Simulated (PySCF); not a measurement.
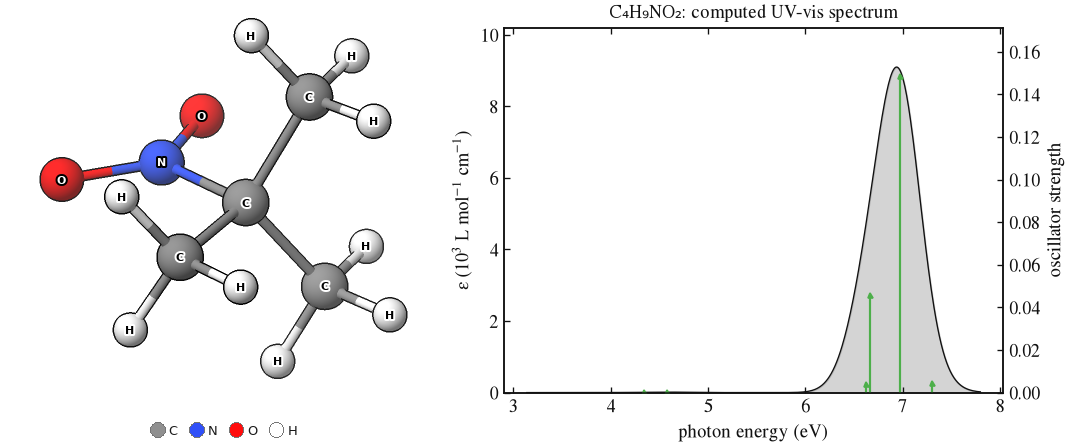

Computed absorption of C₄H₉NO₂, SMILES CC(C)(C)[N+](=O)[O-]. Vertical TDDFT excitations, B3LYP/def2-SVPD (IEF-PCM benzene) with PySCF, at a PBE0-D3(BJ)/def2-SVP geometry (no frequency check). Only the first 6 singlet excitations are included; each is broadened by a Gaussian of 1/e half-width 0.30 eV. Sticks give oscillator strengths (right axis).

Question: Where is the lowest singlet, and is it bright?

Answer: S1 lies at 4.34 eV (286 nm) with f = 0.000, mainly HOMO → LUMO (99 %); it is dark or nearly so.

Question: List the transitions behind the spectrum.

Answer:
```csv
state,E (eV),λ (nm),f,main character
S1,4.34,286,0.000,HOMO → LUMO (99 %)
S2,4.58,271,0.000,HOMO−1 → LUMO (99 %)
S3,6.62,187,0.004,HOMO−3 → LUMO (99 %)
S4,6.66,186,0.046,HOMO−4 → LUMO (70 %)
S5,6.97,178,0.149,HOMO−2 → LUMO (63 %)
S6,7.30,170,0.005,HOMO−5 → LUMO (99 %)
```

Known limits of this run: core orbitals are frozen in the response.

Timing: the TDDFT B3LYP/def2-SVPD run behind this (16 atoms in its input) took 27 s of wall time on one thread of Intel Xeon Platinum 8559C, with a peak memory of 0.99 GiB. The host was shared, so the time is rough.
